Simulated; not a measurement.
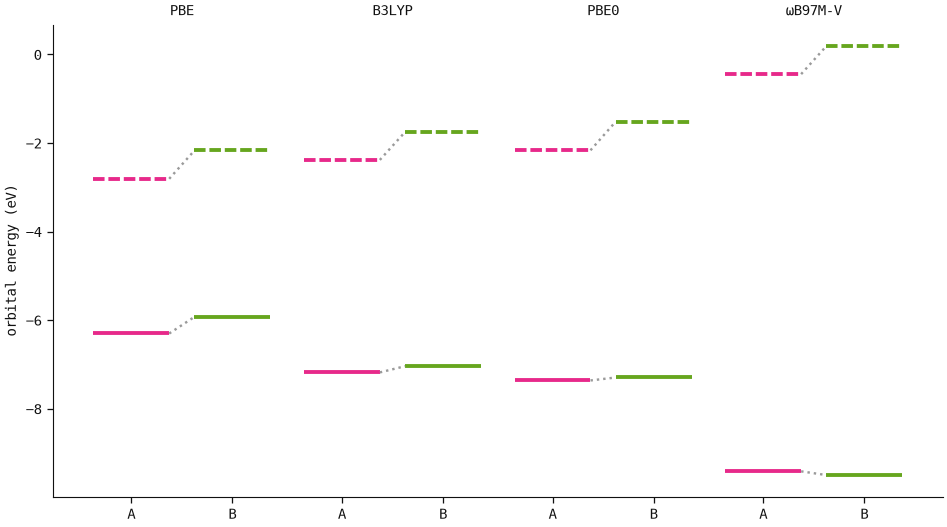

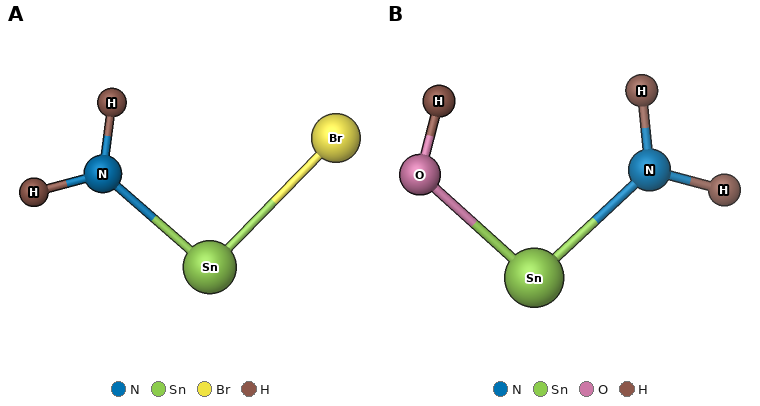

One change: A, SnNH₂Br (SMILES [NH2][Sn][Br]), becomes B, SnNH₃O (SMILES [NH2][Sn][OH]). Br on Sn is replaced by OH. HOMO (solid) and LUMO (dashed) computed in def2-TZVPP at PBE0-D4/def2-TZVP geometries, both minima by their frequencies, gas phase. Empty levels above zero depend strongly on the basis.

What does the change do to HOMO and LUMO?

PBE: the HOMO rises by 0.38 eV, the LUMO rises by 0.64 eV, and the separation goes from 3.49 to 3.76 eV. B3LYP: the HOMO rises by 0.14 eV, the LUMO rises by 0.63 eV, and the separation goes from 4.80 to 5.29 eV. PBE0: the HOMO rises by 0.07 eV, the LUMO rises by 0.65 eV, and the separation goes from 5.20 to 5.78 eV. ωB97M-V: the HOMO falls by 0.08 eV, the LUMO rises by 0.64 eV, and the separation goes from 8.97 to 9.69 eV.

Do the functionals agree on the effect?

Not on every direction; the HOMO shift lies between −0.08 and 0.38 eV and the LUMO shift between 0.63 and 0.65 eV, while the separations themselves differ by up to 5.9 eV between functionals.

Note: core potentials past krypton; spin-orbit coupling is left out, and with Sn it can shift these values.
